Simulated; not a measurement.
# ZnH6: from a guess to a relaxed structure, part 2 of 4

The task: take a trial cell of ZnH6 to zero force and stress.

DFT PBE, scalar-relativistic, plane waves, PAW. The steps go on from the part before.

## (3) Rough relaxation on the coarse mesh

input.yaml reads:

```yaml
crystal:
  lattice:
    - [3.88329016, 0.0, 0.0]
    - [0.0, 3.88329016, 0.0]
    - [0.0, 0.0, 3.88329016]
  atoms:
    - { symbol: Zn, position: [0.0, 0.0, 0.0] }
    - { symbol: H, position: [0.2043, 0.5, 0.5] }
    - { symbol: H, position: [0.5, 0.2043, 0.5] }
    - { symbol: H, position: [0.7957, 0.5, 0.5] }
    - { symbol: H, position: [0.5, 0.7957, 0.5] }
    - { symbol: H, position: [0.5, 0.5, 0.2043] }
    - { symbol: H, position: [0.5, 0.5, 0.7957] }
basis:
  ecutwfc: 420
kpoints:
  mp_grid: { grid: [4, 4, 4] }
hamiltonian:
  xc: pbe
scf:
  occupations: { method: gaussian, width: 0.1 }
  lower_state_search: "off"
output:
  forces: true
  stress: true
  eigenvalues: true
relax:
  adjacent_minimum: "off"
  f_tol: 0.04
  max_steps: 70
  cell: { stress_tol: 0.4 }
```

Command:

```
$ dft run input.yaml --threads 1 --pin off --max-ram 2048MiB --backend cpu --events-out ev --progress --plain --runs-dir out
```

Standard output:

```text
Warning: RAYON_NUM_THREADS=1 ignored (pool sized by the plan → 1); use --threads N
Engine: dft, x86_64-unknown-linux-gnu
Pseudopotentials: kind: paw
Pseudopotential: Zn, paw, valence charge 12, recommended cutoff 420 eV (normal), Zn.paw
Pseudopotential: H, paw, valence charge 1, recommended cutoff 420 eV (normal), H.paw
Functional definition: PBE
  parameter kappa = 0.804
  parameter beta = 0.06672455060314922
  exchange = pbe_x(kappa = kappa, mu = beta*pi^2/3)
  correlation = pbe_c(beta = beta)
Crystal: 7 atoms, lattice volume = 58.560 Å³
Basis set: ecut = 420 eV, 1189 PW (Γ), exchange–correlation on 54×54×54 points (8 copies of the dense FFT grid, shifted against one another)
Bands: 16, of which v1, the nominal top of the filled ones, is band 9 counted from 1 (8 counted from 0)
Symmetry: 48 space group operations
Space group: Pm-3m (ITA 221), of the structure as read, at distance tolerance 3.9e-5 Å
k-points: 10 of 64
Non-local potential: Zn, projectors of the file, l = 0: 2, l = 1: 2, l = 2: 3, l = 3: 1
Non-local potential: H, projectors of the file, l = 0: 2, l = 1: 1
PAW form: soft (Blöchl's): semilocal exchange-correlation on the pseudo side does not see the compensation charge
PAW one-centre angular grid: Zn, 590 points (default); XC on 64 Gauss nodes
PAW one-centre angular grid: H, 110 points (default); XC on 64 Gauss nodes
Initial density: superposition of atomic densities (neutral atoms: chi_scale 0, normalization atom), corrected by the library's trained network
Initial wavefunctions: pseudopotential atomic-orbital guess
Functional: x = pbe(κ = 0.804, μ = 0.2195149727645171), c = pbe(β = 0.06672455060314922)
SCF iter   1: F=—  HF=-3406.374006 eV  |F-HF|=—  |Δ(HF+E_count)|=         —  Δρ=1.28e-2  dr2=2.29e-1  ethr=1.77e-3  ⟨swp⟩=5.1  Hψ=806  notcnv=0  defer=4
preconditioner: auto → none  [metal: Δε(μ)=0.099 eV  Ē_g=10.694 eV  σ=0.100 eV  W_gap=0.49  n_scr=6 (ndim 8)  ℏωp=20.6 eV  f_vac=0.000  D(μ)=3.36/eV (n_scr^D=26)  sad-step TF]
SCF iter   2: F=—  HF=-3406.345454 eV  |F-HF|=—  |Δ(HF+E_count)|=   2.86e-2  Δρ=9.69e-3  dr2=1.30e-1  ethr=1.27e-3  ⟨swp⟩=1.0  Hψ=240  notcnv=0  defer=4
SCF iter   3: F=—  HF=-3406.315801 eV  |F-HF|=—  |Δ(HF+E_count)|=   2.97e-2  Δρ=3.87e-3  dr2=1.80e-2  ethr=7.23e-4  ⟨swp⟩=1.6  Hψ=159  notcnv=0  defer=4
SCF iter   4: F=—  HF=-3406.310182 eV  |F-HF|=—  |Δ(HF+E_count)|=   5.62e-3  Δρ=1.47e-3  dr2=1.15e-3  ethr=1.00e-4  ⟨swp⟩=2.1  Hψ=283  notcnv=0  defer=13
SCF iter   5: F=—  HF=-3406.310733 eV  |F-HF|=—  |Δ(HF+E_count)|=   5.51e-4  Δρ=3.97e-4  dr2=1.05e-4  ethr=6.40e-6  ⟨swp⟩=2.9  Hψ=276  notcnv=0  defer=14
SCF iter   6: F=—  HF=-3406.310759 eV  |F-HF|=—  |Δ(HF+E_count)|=   2.57e-5  Δρ=9.68e-5  dr2=5.45e-6  ethr=5.85e-7  ⟨swp⟩=2.0  Hψ=227  notcnv=0  defer=14
SCF iter   7: F=—  HF=-3406.310772 eV  |F-HF|=—  |Δ(HF+E_count)|=   1.25e-5  Δρ=9.17e-6  dr2=7.13e-8  ethr=5.56e-10  ⟨swp⟩=6.8  Hψ=771  notcnv=0
SCF iter   8: F=-3406.310772 eV  HF=-3406.310772 eV  |F-HF|=4.91e-11  |Δ(HF+E_count)|=   1.02e-8  Δρ=1.32e-6  dr2=9.28e-10  ethr=3.96e-10  ⟨swp⟩=2.0  Hψ=516  notcnv=0
SCF 1 converged in 8 iterations: F = -3406.310772 eV  dr2 = 9.28e-10
relax step   1: F+E_penalty+E_count = -3406.31077167 eV  Δ(F+E_penalty+E_count) = +0.000e0 eV  max|allowed force component| = 1.212e0 eV/Å  Δτ_max = 0.0000 Å  P = -11.698 GPa  Ω = 58.560 Å³  (8 SCF iters, dr2 threshold 1.00e-7 eV, accepted)
Crystal: 7 atoms, lattice volume = 50.405 Å³
Basis set: ecut = 420 eV, 1021 PW (Γ), exchange–correlation on 54×54×54 points (8 copies of the dense FFT grid, shifted against one another)
Initial density: handed on by an earlier stage of this run
Initial wavefunctions: those handed on with the density
iter 1 solved again at ethr=2.08e-3 eV; its pass at ethr=3.10e-3 eV (dr2=3.74e-1 eV) is discarded
SCF iter   1: F=—  HF=-3408.837208 eV  |F-HF|=—  |Δ(HF+E_count)|=         —  Δρ=2.57e-2  dr2=3.75e-1  ethr=2.08e-3  ⟨swp⟩=1.0  Hψ=1101  notcnv=0
preconditioner: auto → none  [metal: Δε(μ)=0.072 eV  Ē_g=11.420 eV  σ=0.100 eV  W_gap=0.35  n_scr=6 (ndim 8)  ℏωp=22.2 eV  f_vac=0.000  D(μ)=3.49/eV (n_scr^D=32)]
SCF iter   2: F=—  HF=-3408.725460 eV  |F-HF|=—  |Δ(HF+E_count)|=   1.12e-1  Δρ=1.04e-2  dr2=4.18e-2  ethr=2.08e-3  ⟨swp⟩=2.9  Hψ=289  notcnv=0
SCF iter   3: F=—  HF=-3408.717554 eV  |F-HF|=—  |Δ(HF+E_count)|=   7.91e-3  Δρ=5.69e-3  dr2=1.06e-2  ethr=2.32e-4  ⟨swp⟩=2.0  Hψ=351  notcnv=0  defer=10
SCF iter   4: F=—  HF=-3408.711871 eV  |F-HF|=—  |Δ(HF+E_count)|=   5.68e-3  Δρ=8.86e-4  dr2=4.39e-4  ethr=5.88e-5  ⟨swp⟩=2.0  Hψ=221  notcnv=0  defer=10
SCF iter   5: F=—  HF=-3408.711792 eV  |F-HF|=—  |Δ(HF+E_count)|=   7.88e-5  Δρ=1.54e-4  dr2=8.71e-6  ethr=2.44e-6  ⟨swp⟩=1.9  Hψ=296  notcnv=0  defer=10
SCF iter   6: F=—  HF=-3408.711795 eV  |F-HF|=—  |Δ(HF+E_count)|=   2.97e-6  Δρ=3.38e-5  dr2=8.77e-7  ethr=3.89e-9  ⟨swp⟩=7.8  Hψ=879  notcnv=0
SCF iter   7: F=-3408.711794 eV  HF=-3408.711794 eV  |F-HF|=7.87e-10  |Δ(HF+E_count)|=   3.01e-7  Δρ=2.30e-6  dr2=2.09e-9  ethr=3.89e-9  ⟨swp⟩=4.9  Hψ=591  notcnv=0
SCF 2 converged in 7 iterations: F = -3408.711794 eV  dr2 = 2.09e-9
relax step   2: F+E_penalty+E_count = -3408.71179442 eV  Δ(F+E_penalty+E_count) = -2.401e0 eV  max|allowed force component| = 2.245e0 eV/Å  Δτ_max = 0.1658 Å  P = -9.584 GPa  Ω = 50.405 Å³  energy of the carried Pulay correction = +9.480e-3 eV  (7 SCF iters, dr2 threshold 7.00e-7 eV, accepted)
Crystal: 7 atoms, lattice volume = 47.879 Å³
Basis set: ecut = 420 eV, 925 PW (Γ), exchange–correlation on 54×54×54 points (8 copies of the dense FFT grid, shifted against one another)
SCF iter   1: F=—  HF=-3411.606342 eV  |F-HF|=—  |Δ(HF+E_count)|=         —  Δρ=5.38e-2  dr2=9.70e-1  ethr=3.10e-3  ⟨swp⟩=5.4  Hψ=836  notcnv=0
preconditioner: auto → none  [insulator: Δε(μ)=0.250 eV  Ē_g=13.121 eV  σ=0.100 eV  W_gap=0.90  n_scr=6 (ndim 8)  ℏωp=22.8 eV  f_vac=0.000  D(μ)=0.17/eV (n_scr^D=0)  ε∞_Penn≈4.0]
SCF iter   2: F=—  HF=-3411.374437 eV  |F-HF|=—  |Δ(HF+E_count)|=   2.32e-1  Δρ=2.43e-2  dr2=1.63e-1  ethr=3.10e-3  ⟨swp⟩=2.1  Hψ=285  notcnv=0  defer=18
SCF iter   3: F=—  HF=-3411.351887 eV  |F-HF|=—  |Δ(HF+E_count)|=   2.26e-2  Δρ=9.71e-3  dr2=3.54e-2  ethr=9.06e-4  ⟨swp⟩=2.2  Hψ=276  notcnv=0  defer=19
SCF iter   4: F=—  HF=-3411.331284 eV  |F-HF|=—  |Δ(HF+E_count)|=   2.06e-2  Δρ=1.27e-3  dr2=3.66e-4  ethr=1.97e-4  ⟨swp⟩=2.2  Hψ=337  notcnv=0  defer=19
SCF iter   5: F=—  HF=-3411.331371 eV  |F-HF|=—  |Δ(HF+E_count)|=   8.72e-5  Δρ=3.91e-4  dr2=4.05e-5  ethr=2.03e-6  ⟨swp⟩=1.8  Hψ=212  notcnv=0  defer=19
SCF iter   6: F=—  HF=-3411.331380 eV  |F-HF|=—  |Δ(HF+E_count)|=   9.02e-6  Δρ=5.32e-5  dr2=3.17e-6  ethr=2.25e-7  ⟨swp⟩=1.4  Hψ=177  notcnv=0  defer=19
SCF iter   7: F=-3411.331379 eV  HF=-3411.331379 eV  |F-HF|=5.40e-9  |Δ(HF+E_count)|=   1.49e-6  Δρ=5.30e-6  dr2=1.74e-8  ethr=3.89e-9  ⟨swp⟩=9.0  Hψ=848  notcnv=0
SCF 3 converged in 7 iterations: F = -3411.331379 eV  dr2 = 1.74e-8
relax step   3: F+E_penalty+E_count = -3411.33137893 eV  Δ(F+E_penalty+E_count) = -2.620e0 eV  max|allowed force component| = 1.178e0 eV/Å  Δτ_max = 0.1973 Å  P = +10.037 GPa  Ω = 47.879 Å³  energy of the carried Pulay correction = +1.271e-2 eV  (7 SCF iters, dr2 threshold 7.00e-7 eV, accepted)
[... from here on, the SCF cycles and remarks between the steps are left out ...]
relax step   4: F+E_penalty+E_count = -3402.76093879 eV  Δ(F+E_penalty+E_count) = +8.570e0 eV  max|allowed force component| = 3.036e1 eV/Å  Δτ_max = 0.1954 Å  P = +50.582 GPa  Ω = 54.496 Å³  energy of the carried Pulay correction = +4.552e-3 eV  (7 SCF iters, dr2 threshold 7.00e-7 eV, rejected (line search))
relax step   5: F+E_penalty+E_count = -3411.62195595 eV  Δ(F+E_penalty+E_count) = -2.906e-1 eV  max|allowed force component| = 1.205e0 eV/Å  Δτ_max = 0.0130 Å  P = +7.801 GPa  Ω = 51.634 Å³  energy of the carried Pulay correction = +7.960e-3 eV  (9 SCF iters, accepted)
relax step   6: F+E_penalty+E_count = -3411.91702746 eV  Δ(F+E_penalty+E_count) = -2.951e-1 eV  max|allowed force component| = 7.497e-1 eV/Å  Δτ_max = 0.0204 Å  P = +6.854 GPa  Ω = 55.643 Å³  energy of the carried Pulay correction = +3.234e-3 eV  (5 SCF iters, dr2 threshold 7.00e-7 eV, accepted)
relax step   7: F+E_penalty+E_count = -3412.24286073 eV  Δ(F+E_penalty+E_count) = -3.258e-1 eV  max|allowed force component| = 1.431e-1 eV/Å  Δτ_max = 0.0312 Å  P = +6.705 GPa  Ω = 62.208 Å³  energy of the carried Pulay correction = -3.826e-3 eV  (6 SCF iters, dr2 threshold 7.00e-7 eV, accepted)
relax step   8: F+E_penalty+E_count = -3412.48094698 eV  Δ(F+E_penalty+E_count) = -2.381e-1 eV  max|allowed force component| = 1.119e0 eV/Å  Δτ_max = 0.0291 Å  P = +5.635 GPa  Ω = 71.614 Å³  energy of the carried Pulay correction = -1.271e-2 eV  (6 SCF iters, dr2 threshold 7.00e-7 eV, accepted)
relax step   9: F+E_penalty+E_count = -3412.68991139 eV  Δ(F+E_penalty+E_count) = -2.090e-1 eV  max|allowed force component| = 4.950e-1 eV/Å  Δτ_max = 0.0078 Å  P = +2.520 GPa  Ω = 81.951 Å³  energy of the carried Pulay correction = -2.111e-2 eV  (7 SCF iters, dr2 threshold 7.00e-7 eV, accepted)
relax step  10: F+E_penalty+E_count = -3412.74487189 eV  Δ(F+E_penalty+E_count) = -5.496e-2 eV  max|allowed force component| = 7.476e-2 eV/Å  Δτ_max = 0.0090 Å  P = -0.267 GPa  Ω = 93.339 Å³  energy of the carried Pulay correction = -2.908e-2 eV  (7 SCF iters, dr2 threshold 7.00e-7 eV, accepted)
relax step  11: F+E_penalty+E_count = -3412.74829419 eV  Δ(F+E_penalty+E_count) = -3.422e-3 eV  max|allowed force component| = 6.192e-2 eV/Å  Δτ_max = 0.0043 Å  P = +0.015 GPa  Ω = 91.078 Å³  energy of the carried Pulay correction = -2.759e-2 eV  (5 SCF iters, dr2 threshold 3.49e-7 eV, accepted)
relax step  12: F+E_penalty+E_count = -3412.74830797 eV  Δ(F+E_penalty+E_count) = -1.377e-5 eV  max|allowed force component| = 1.539e-4 eV/Å  Δτ_max = 0.0013 Å  P = +0.006 GPa  Ω = 91.525 Å³  energy of the carried Pulay correction = -2.789e-2 eV  (4 SCF iters, dr2 threshold 2.40e-7 eV, accepted)
relax step  13: F+E_penalty+E_count = -3412.90801037 eV  Δ(F+E_penalty+E_count) = -1.597e-1 eV  max|allowed force component| = 3.821e-3 eV/Å  Δτ_max = 0.0000 Å  P = +1.811 GPa  Ω = 91.525 Å³  stress off target by 1.81e0 GPa  SCF on the basis re-selected at this cell (its energy is not comparable with the rows above)  (7 SCF iters)
relax step  14: F+E_penalty+E_count = -3412.98357969 eV  Δ(F+E_penalty+E_count) = -7.557e-2 eV  max|allowed force component| = 5.497e-3 eV/Å  Δτ_max = 0.0098 Å  P = +1.280 GPa  Ω = 100.568 Å³  energy of the carried Pulay correction = -1.073e-2 eV  (7 SCF iters, dr2 threshold 7.00e-7 eV, accepted)
relax step  15: F+E_penalty+E_count = -3413.04296632 eV  Δ(F+E_penalty+E_count) = -5.939e-2 eV  max|allowed force component| = 7.475e-2 eV/Å  Δτ_max = 0.0131 Å  P = +0.839 GPa  Ω = 113.357 Å³  energy of the carried Pulay correction = -3.289e-2 eV  (7 SCF iters, dr2 threshold 7.00e-7 eV, accepted)
relax step  16: F+E_penalty+E_count = -3413.05885108 eV  Δ(F+E_penalty+E_count) = -1.588e-2 eV  max|allowed force component| = 5.680e-2 eV/Å  Δτ_max = 0.0110 Å  P = +0.196 GPa  Ω = 127.185 Å³  energy of the carried Pulay correction = -5.619e-2 eV  (6 SCF iters, dr2 threshold 7.00e-7 eV, accepted)
relax step  17: F+E_penalty+E_count = -3413.05530658 eV  Δ(F+E_penalty+E_count) = +3.544e-3 eV  max|allowed force component| = 3.366e-3 eV/Å  Δτ_max = 0.0018 Å  P = -0.020 GPa  Ω = 130.528 Å³  energy of the carried Pulay correction = -6.120e-2 eV  (7 SCF iters, dr2 threshold 2.02e-7 eV, accepted)
relax step  18: F+E_penalty+E_count = -3413.13878179 eV  Δ(F+E_penalty+E_count) = -8.348e-2 eV  max|allowed force component| = 5.444e-3 eV/Å  Δτ_max = 0.0000 Å  P = +0.431 GPa  Ω = 130.528 Å³  stress off target by 4.31e-1 GPa  SCF on the basis re-selected at this cell (its energy is not comparable with the rows above)  (7 SCF iters)
relax step  19: F+E_penalty+E_count = -3413.15256523 eV  Δ(F+E_penalty+E_count) = -1.378e-2 eV  max|allowed force component| = 1.248e-3 eV/Å  Δτ_max = 0.0063 Å  P = +0.320 GPa  Ω = 139.472 Å³  energy of the carried Pulay correction = -7.126e-3 eV  (6 SCF iters, dr2 threshold 4.65e-7 eV, accepted)
relax step  20: F+E_penalty+E_count = -3413.15945487 eV  Δ(F+E_penalty+E_count) = -6.890e-3 eV  max|allowed force component| = 4.544e-2 eV/Å  Δτ_max = 0.0103 Å  P = +0.214 GPa  Ω = 155.310 Å³  energy of the carried Pulay correction = -2.429e-2 eV  (9 SCF iters, accepted)
relax step  21: F+E_penalty+E_count = -3413.14611871 eV  Δ(F+E_penalty+E_count) = +1.334e-2 eV  max|allowed force component| = 8.826e-4 eV/Å  Δτ_max = 0.0087 Å  P = -0.039 GPa  Ω = 172.299 Å³  energy of the carried Pulay correction = -4.630e-2 eV  (7 SCF iters, dr2 threshold 1.29e-7 eV, accepted)
Basis set: ecut = 420 eV, 3407 PW (Γ), exchange–correlation on 80×80×80 points (8 copies of the dense FFT grid, shifted against one another)
iter 1 solved again at ethr=2.71e-6 eV; its pass at ethr=3.10e-3 eV (dr2=4.87e-4 eV) is discarded
SCF iter   1: F=—  HF=-3413.157034 eV  |F-HF|=—  |Δ(HF+E_count)|=         —  Δρ=1.55e-3  dr2=4.62e-4  ethr=2.71e-6  ⟨swp⟩=2.1  Hψ=1144  notcnv=0
preconditioner: auto → Resta (q_TF=auto, 1.872 Å⁻¹)  ε∞=2.4  [insulator: Δε(μ)=3.947 eV  Ē_g=10.059 eV  σ=0.100 eV  W_gap=1.00  n_scr=18 (ndim 8)  ℏωp=12.0 eV  f_vac=0.252  D(μ)=0.00/eV (n_scr^D=0)  ε∞_Penn≈2.4]
SCF iter   2: F=—  HF=-3413.177812 eV  |F-HF|=—  |Δ(HF+E_count)|=   2.08e-2  Δρ=8.07e-4  dr2=8.57e-5  ethr=2.56e-6  ⟨swp⟩=2.0  Hψ=320  notcnv=0
SCF iter   3: F=—  HF=-3413.192579 eV  |F-HF|=—  |Δ(HF+E_count)|=   1.48e-2  Δρ=3.78e-4  dr2=4.15e-5  ethr=4.76e-7  ⟨swp⟩=2.0  Hψ=320  notcnv=0
SCF iter   4: F=—  HF=-3413.198357 eV  |F-HF|=—  |Δ(HF+E_count)|=   5.78e-3  Δρ=7.02e-5  dr2=4.47e-6  ethr=2.30e-7  ⟨swp⟩=2.0  Hψ=288  notcnv=0
SCF iter   5: F=—  HF=-3413.198356 eV  |F-HF|=—  |Δ(HF+E_count)|=   1.83e-6  Δρ=1.70e-5  dr2=8.56e-7  ethr=2.48e-8  ⟨swp⟩=2.0  Hψ=215  notcnv=0
SCF iter   6: F=—  HF=-3413.198358 eV  |F-HF|=—  |Δ(HF+E_count)|=   2.44e-6  Δρ=5.05e-6  dr2=9.16e-8  ethr=4.75e-9  ⟨swp⟩=2.0  Hψ=226  notcnv=0
SCF iter   7: F=-3413.198358 eV  HF=-3413.198358 eV  |F-HF|=1.87e-9  |Δ(HF+E_count)|=   3.84e-7  Δρ=9.81e-7  dr2=3.68e-9  ethr=2.49e-11  ⟨swp⟩=3.9  Hψ=614  notcnv=0
SCF 22 converged in 7 iterations: F = -3413.198358 eV  dr2 = 3.68e-9
relax step  22: F+E_penalty+E_count = -3413.19835849 eV  Δ(F+E_penalty+E_count) = -5.224e-2 eV  max|allowed force component| = 1.617e-3 eV/Å  Δτ_max = 0.0000 Å  P = +0.091 GPa  Ω = 172.299 Å³  stress off target by 9.14e-2 GPa  SCF on the basis re-selected at this cell (its energy is not comparable with the rows above)  (7 SCF iters)
basis re-selected at this cell: Δ(F+E_penalty+E_count) = -5.224e-2 eV, ΔP = +0.130 GPa vs the last step (what re-selecting the basis moved, of the pressure what is left beyond the Pulay correction that the steps carried, after the strain that the cell walked since its last selection, with what the two solves' SCF thresholds leave and, on support functions, any second-order correction that the steps lacked; it is no measure of the basis error at this ecutwfc). The dense FFT grid was sized anew with the basis: this SCF ran on 40×40×40 points, the steps before it on 36×36×36, so part of this shift can come from that change (see relax.cell in the input reference). This SCF's stress stands 9.14e-2 GPa from its target on what of the cell is left free (relax.cell.stress_tol is 4.00e-1 GPa) and its largest allowed force component is 1.62e-3 eV/Å (relax.f_tol is 4.00e-2 eV/Å): within both
SCF converged after 7 iterations
Free energy (F): -3413.198358 eV
Harris-Foulkes:  -3413.198358 eV  (|F-HF|=1.87e-9)
Internal energy: -3413.198358 eV  (E = F + TS)
E sigma→0 (E₀):  -3413.198358 eV
Fermi energy:    -1.592677 eV
--- Per-component energies (eV) ---
  E_band       = -138.004750
  E_kinetic    = 209.066195
  E_local      = -2716.183287  (includes V_loc(G=0)·N_el)
  E_nonlocal   = 622.559394
  E_hartree    = 1130.149021
  E_xc         = -187.503877
  E_vxc        = -115.890197  (∫ρ·V_xc dr)
  E_paw        = -1829.223202  (= ΣΔE_a)
  E_vpaw       = -397.844628  (= ΣTr[D̂ρ^β])
  E_aug_tail   = -0.007950  (compensation charges beyond the density's cutoff)
  E_ewald      = -642.054652
  E_smearing   = -0.000000  (= −TS)
  E_closure    = -0.000000  (closes the sum)
  Σ components = -3413.198358   (vs F -3413.198358, Δ=0.00e0)
--- Forces (eV/Å), atoms counted from 1 ---
  atom   1  Zn    -0.00000000     0.00000000     0.00000000
  atom   2  H     -0.00161655    -0.00000000    -0.00000000
  atom   3  H      0.00000000    -0.00161655     0.00000000
  atom   4  H      0.00161655     0.00000000     0.00000000
  atom   5  H     -0.00000000     0.00161655    -0.00000000
  atom   6  H     -0.00000000     0.00000000    -0.00161655
  atom   7  H      0.00000000    -0.00000000     0.00161655
  max |Σ_I F_I| component: 1.19e-18 eV/Å
--- Stress (GPa, compression-positive) ---
        0.091404      -0.000000       0.000000
       -0.000000       0.091404       0.000000
        0.000000       0.000000       0.091404
  P = ⅓ Tr σ = 0.0914 GPa (0.914 kbar)
--- Band table (eV; the first three rows and the last of 10) ---
  k-point 0: bands = ["-8.8424", "-8.2822", "-8.2822", "-7.9713", "-7.9713", "-7.9713", "-7.9631", "-7.9631", "-3.7855", "1.1656", "1.1656", "1.1656", "3.9326", "3.9326", "3.9326", "3.9425"]
  k-point 1: bands = ["-8.7658", "-8.3495", "-8.2734", "-7.9720", "-7.9720", "-7.9713", "-7.9688", "-7.9650", "-3.8150", "1.0057", "1.4022", "1.4022", "3.1440", "3.4706", "3.4706", "4.2123"]
  k-point 2: bands = ["-8.6379", "-8.4697", "-8.2645", "-7.9748", "-7.9726", "-7.9726", "-7.9712", "-7.9661", "-3.8441", "0.8832", "1.8068", "1.8068", "2.7536", "2.8125", "2.8125", "4.1422"]
  k-point 9: bands = ["-8.4427", "-8.4427", "-8.4427", "-7.9691", "-7.9691", "-7.9578", "-7.9578", "-7.9578", "-3.6195", "0.4368", "0.4368", "0.4368", "0.4902", "5.5131", "5.5131", "5.5131"]
--- Relaxed structure (19 steps of the walk, 18 accepted, 3 SCFs on fresh bases) ---
  F+E_penalty+E_count = -3413.19835849 eV   max|allowed force component| = 1.617e-3 eV/Å   (the final SCF, on the basis selected at the relaxed cell)
  cell:  # Å, volume = 172.2988 Å³
    - [5.564516111749778, 6.708655972948872e-33, 4.156798796635784e-33]
    - [3.113586743426032e-33, 5.564516111749778, 7.703719777548942e-34]
    - [6.901248967387598e-34, 0.0, 5.564516111749778]
  atoms:
    - { symbol: Zn, position: [5.424394903095987e-19, -9.572461593698696e-20, -3.828984637479546e-19] }
    - { symbol: H, position: [0.067408730702409, 0.49999999999999994, 0.49999999999999994] }
    - { symbol: H, position: [0.49999999999999994, 0.067408730702409, 0.49999999999999994] }
    - { symbol: H, position: [0.9325912692975912, 0.49999999999999994, 0.49999999999999994] }
    - { symbol: H, position: [0.49999999999999994, 0.9325912692975912, 0.49999999999999994] }
    - { symbol: H, position: [0.49999999999999994, 0.49999999999999994, 0.06740873070240903] }
    - { symbol: H, position: [0.49999999999999994, 0.49999999999999994, 0.9325912692975912] }
```

It took 11 s on 1 thread of AMD EPYC 9R45 (Zen 5), shared host; peak memory 0.41 GiB.

Step by step:

```csv
step,E - E(step 1) (eV/cell),largest force component (eV/Å),pressure (GPa),volume (Å³)
1,0.0000,1.2116,-11.70,58.56
2,-2.4010,2.2447,-9.58,50.40
3,-5.0206,1.1782,10.04,47.88
4,3.5498,30.3555,50.58,54.50
5,-5.3112,1.2045,7.80,51.63
6,-5.6063,0.7497,6.85,55.64
7,-5.9321,0.1431,6.71,62.21
8,-6.1702,1.1192,5.64,71.61
9,-6.3791,0.4950,2.52,81.95
10,-6.4341,0.0748,-0.27,93.34
11,-6.4375,0.0619,0.01,91.08
12,-6.4375,0.0002,0.01,91.53
13,-6.5972,0.0038,1.81,91.53
14,-6.6728,0.0055,1.28,100.57
15,-6.7322,0.0748,0.84,113.36
16,-6.7481,0.0568,0.20,127.18
17,-6.7445,0.0034,-0.02,130.53
18,-6.8280,0.0054,0.43,130.53
19,-6.8418,0.0012,0.32,139.47
20,-6.8487,0.0454,0.21,155.31
21,-6.8353,0.0009,-0.04,172.30
22,-6.8876,0.0016,0.09,172.30
```

Step 1 is the start. Steps 13, 18, 22 each repeat the geometry before them on a plane-wave basis chosen anew, so the energy can jump there without any move. Step 4 was tried and not accepted. The walk judges its steps with a correction for the finite basis (Pulay term) that this column leaves out, so accepted steps can climb here and lower ones be refused.

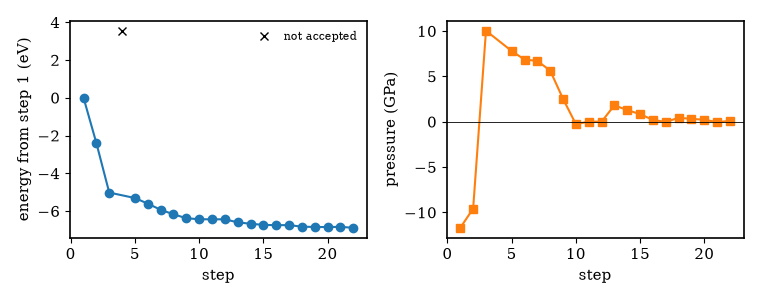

Energy and pressure along the relaxation.

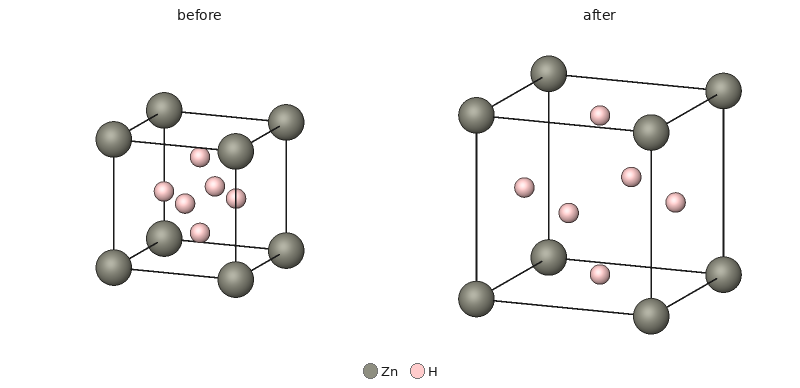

The structure before (left) and after (right) the relaxation, drawn at the same scale.

|  | before | after | change |
| --- | --- | --- | --- |
| a (Å) | 3.883 | 5.565 | +43.3 % |
| b (Å) | 3.883 | 5.565 | +43.3 % |
| c (Å) | 3.883 | 5.565 | +43.3 % |
| volume (Å³/atom) | 8.37 | 24.61 | +194.2 % |
| shortest distance (Å) | 1.587 | 0.750 | -52.7 % |
| space group (0.01 Å) | Pm-3m | Pm-3m | same |

The end holds layers, chains or molecules that no bond joins, and this functional has no dispersion term, so the space between them comes out too large.

The run keeps the 48 symmetry operations of the start, so it could not have lowered the symmetry.

(Continued in part 3 of 4.)
